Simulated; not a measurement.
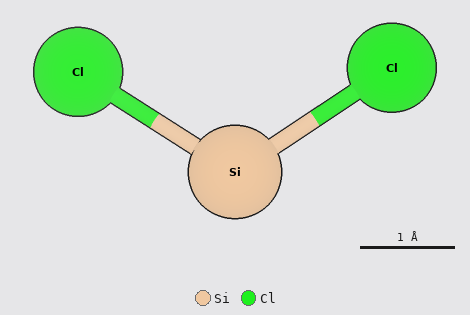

**Figure 1.** The starting structure (ball-and-stick view, seen at a tilt). Bond lengths as drawn: Cl–Si 2.03 Å.

Geometry relaxation of SiCl$_{2}$

SiCl$_{2}$, computed with PBE0/def2-SVP, RKS.

Figures and captions count atoms from 1; the log counts them from 0 in places.

### The input
```yaml
crystal:
  periodic: [false, false, false]
  atoms:
    - {symbol: Si, position_ang: [-0.019800, 0.182100, -0.779800]}
    - {symbol: Cl, position_ang: [-1.952900, -0.397300, -0.997900]}
    - {symbol: Cl, position_ang: [0.141100, 2.173800, -0.422800]}
basis:
  gaussian:
    orbitals: def2-SVP
relax: {}
hamiltonian:
  xc: {name: PBE0}
magnetization:
  spin_polarized: false
  initial_magnetization: 0
```

Run as:
```bash
dft run molecule.yaml --threads 1 --pin off --max-ram 3480MiB --events-out events.jsonl --progress --plain --runs-dir runs
```

### Log
```
The last accepted step is kept in runs//last_step.txt (removed where the run ends without a failure and the disk answers)
Functional definition: PBE0
  name "PBE0"
  parameter a = 0.25
  parameter kappa = 0.804
  parameter beta = 0.06672455060314922
  exchange = (1 - a)*pbe_x(kappa = kappa, mu = beta*pi^2/3) + a*exact_x
  correlation = pbe_c(beta = beta)
515 factors; integrals over basis functions are off by at most 1.6e-4 eV
mean field evaluation 1: about -32902.1341 eV, gradient 1.1e1 eV
mean field evaluation 2: about -32902.0281 eV, gradient 1.3e1 eV
mean field evaluation 4: about -32902.4829 eV, gradient 2.2e-1 eV
mean field evaluation 8: about -32902.4847 eV, gradient 2.0e-3 eV
mean field -32902.48465766 eV, -1209.1440090639 hartree, gradient 1.4e-5 eV, S^2 0.000000; 0 other end points of the search recorded, 0 dependent functions left out
the calculation of the forces begins
reference -32902.48467625 eV, -1209.1440097469 hartree; 24, 24 occupied and 30, 30 virtual orbitals, 515 factors
relax step   1: F+E_penalty+E_count = -32902.48465766 eV  Δ(F+E_penalty+E_count) = +0.000e0 eV  max|allowed force component| = 1.695e0 eV/Å  Δτ_max = 0.0000 Å  (23 SCF iters, accepted)
these checks for a lower state are left out or cut short: starts, cluster_reference, orbital_swaps, neighbouring_geometries, increment
515 factors; integrals over basis functions are off by at most 1.3e-4 eV
mean field evaluation 16: about -32902.6040 eV, gradient 2.2e-3 eV
mean field -32902.60648317 eV, -1209.1484860689 hartree, gradient 7.6e-5 eV, S^2 0.000000; 0 other end points of the search recorded, 0 dependent functions left out
the calculation of the forces begins
reference -32902.60650050 eV, -1209.1484867058 hartree; 24, 24 occupied and 30, 30 virtual orbitals, 515 factors
relax step   2: F+E_penalty+E_count = -32902.60648317 eV  Δ(F+E_penalty+E_count) = -1.218e-1 eV  max|allowed force component| = 7.643e-1 eV/Å  Δτ_max = 0.1926 Å  (28 SCF iters, accepted)
these checks for a lower state are left out or cut short: starts, cluster_reference, orbital_swaps, neighbouring_geometries, increment
515 factors; integrals over basis functions are off by at most 1.2e-4 eV
mean field -32902.64925755 eV, -1209.1500579982 hartree, gradient 6.6e-6 eV, S^2 0.000000; 0 other end points of the search recorded, 0 dependent functions left out
the calculation of the forces begins
reference -32902.64927539 eV, -1209.1500586541 hartree; 24, 24 occupied and 30, 30 virtual orbitals, 515 factors
relax step   3: F+E_penalty+E_count = -32902.64925755 eV  Δ(F+E_penalty+E_count) = -4.277e-2 eV  max|allowed force component| = 1.707e-1 eV/Å  Δτ_max = 0.0709 Å  (26 SCF iters, accepted)
these checks for a lower state are left out or cut short: starts, cluster_reference, orbital_swaps, neighbouring_geometries, increment
515 factors; integrals over basis functions are off by at most 1.2e-4 eV
mean field evaluation 32: about -32902.6513 eV, gradient 4.8e-6 eV
mean field -32902.65125211 eV, -1209.1501312971 hartree, gradient 6.7e-5 eV, S^2 0.000000; 0 other end points of the search recorded, 0 dependent functions left out
the calculation of the forces begins
reference -32902.65126990 eV, -1209.1501319506 hartree; 24, 24 occupied and 30, 30 virtual orbitals, 515 factors
relax step   4: F+E_penalty+E_count = -32902.65125211 eV  Δ(F+E_penalty+E_count) = -1.995e-3 eV  max|allowed force component| = 7.683e-3 eV/Å  Δτ_max = 0.0117 Å  (24 SCF iters, accepted)
```

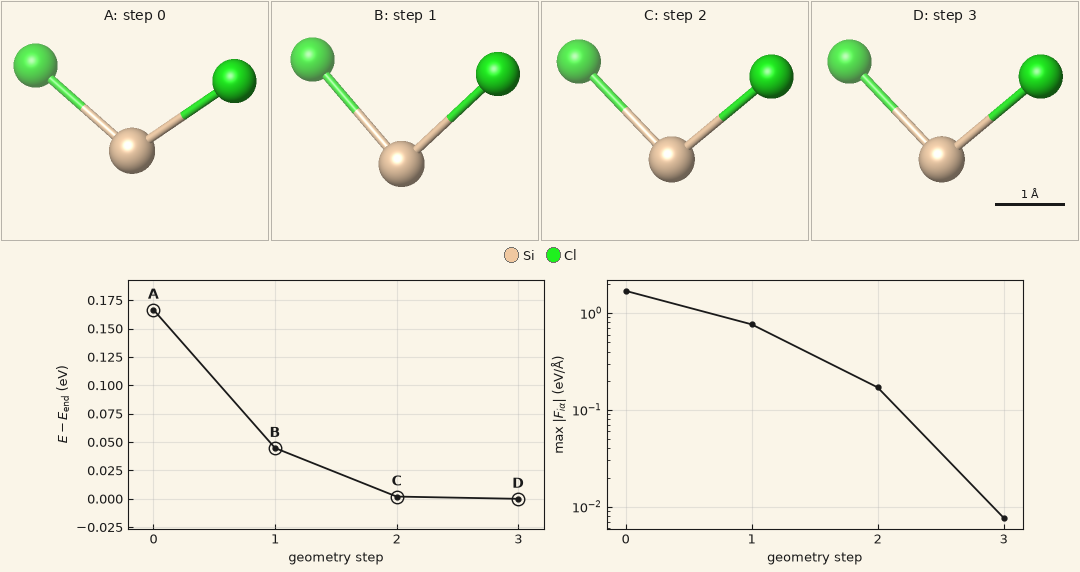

**Figure 2.** Frames of the relaxation (ball-and-stick view, seen at a tilt) above the curves, on which the letters mark them (the first geometry is step 0 here and step 1 in the log).

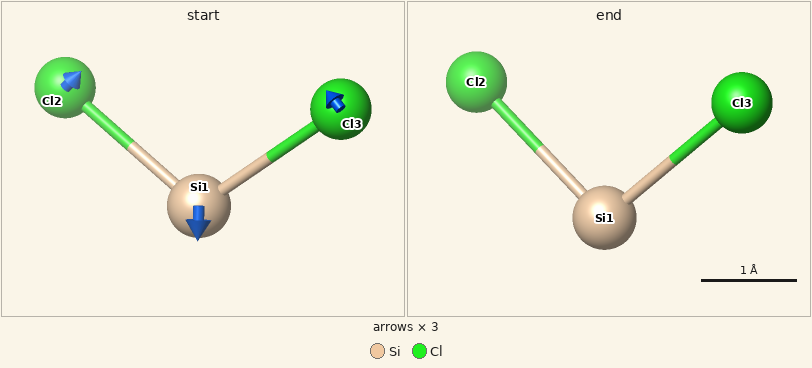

**Figure 3.** Before (left) and after (right) the relaxation, at one scale (ball-and-stick view, seen at a tilt). The blue arrows give the displacements, magnified 3 times. The largest move after the best rigid fit is that of Si1, 0.13 Å. By element the largest moves are Si 0.13 Å, Cl 0.09 Å. Among the contacts that change: Si1–Cl2 2.030 → 2.091 Å. Among the angles that change: Cl2–Si1–Cl3 112.0° → 101.5°. The energy falls by 0.167 eV in 3 geometry steps. The largest force component goes from 1.7 to 0.0077 eV/Å. (Atoms are counted from 1 in the order of the input.)

```
515 factors; integrals over basis functions are off by at most 1.2e-4 eV
mean field -32902.65125211 eV, -1209.1501312971 hartree, gradient 6.7e-5 eV, S^2 0.000000; 1 other end points of the search recorded, 0 dependent functions left out
the calculation of the forces begins
reference -32902.65126990 eV, -1209.1501319506 hartree; 24, 24 occupied and 30, 30 virtual orbitals, 515 factors
Total energy: -32902.65126990 eV, -1209.1501319506 hartree
Atom 0 at     0.077989     0.104177    -0.787463 Å, force     0.002770    -0.002206    -0.000217 eV/Å
Atom 1 at    -1.962347    -0.309899    -0.983234 Å, force     0.003973     0.007683     0.001580 eV/Å
Atom 2 at     0.052757     2.164322    -0.429803 Å, force    -0.006743    -0.005477    -0.001363 eV/Å
Dipole moment:     0.153618    -0.122420    -0.012040 e Å
```

### Trajectory as extended XYZ (Å, eV, eV/Å), 4 frames, from step=1 to step=4
```
3
Properties=species:S:1:pos:R:3:forces:R:3 step=1 energy=-32902.48466
Si   -0.0198    0.1821   -0.7798    1.6950  -1.3505  -0.1328
Cl   -1.9529   -0.3973   -0.9979   -1.2790   0.1456  -0.0521
Cl    0.1411    2.1738   -0.4228   -0.4160   1.2049   0.1849
3
Properties=species:S:1:pos:R:3:forces:R:3 step=2 energy=-32902.60648
Si    0.1306    0.0623   -0.7916   -0.7643   0.6091   0.0599
Cl   -1.9570   -0.2501   -0.9725    0.4187  -0.2598  -0.0199
Cl   -0.0052    2.1464   -0.4364    0.3457  -0.3494  -0.0400
3
Properties=species:S:1:pos:R:3:forces:R:3 step=3 energy=-32902.64926
Si    0.0785    0.1038   -0.7875   -0.1337   0.1066   0.0105
Cl   -1.9699   -0.3187   -0.9852    0.1625   0.0641   0.0210
Cl    0.0598    2.1735   -0.4278   -0.0288  -0.1707  -0.0315
3
Properties=species:S:1:pos:R:3:forces:R:3 step=4 energy=-32902.65125
Si    0.0780    0.1042   -0.7875    0.0028  -0.0022  -0.0002
Cl   -1.9623   -0.3099   -0.9832    0.0040   0.0077   0.0016
Cl    0.0528    2.1643   -0.4298   -0.0067  -0.0055  -0.0014
```

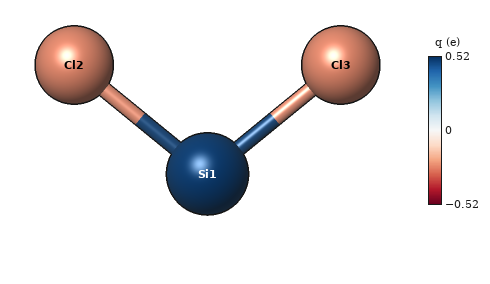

**Figure 4.** Mulliken charges, as the colour of each atom (ball-and-stick view, seen on its broad side; atoms are numbered from 1 in the order of the input). By element: Si +0.50 and Cl −0.25 e.

### Key numbers

```json
{"quantity": "outcome", "value": "converged"}
{"quantity": "total energy", "value": "−1209.150132 hartree"}
{"quantity": "basis functions", "value": "54"}
{"quantity": "largest force", "value": "0.009 eV/Å"}
{"quantity": "SCF solution under orbital rotations", "value": "stable"}
{"quantity": "dipole moment", "value": "0.95 D"}
{"quantity": "hardware", "value": "1 thread of Arm Neoverse V2, 24 GiB of memory available, shared host"}
{"quantity": "wall time", "value": "6 s"}
{"quantity": "peak memory", "value": "0.099 GiB"}
```
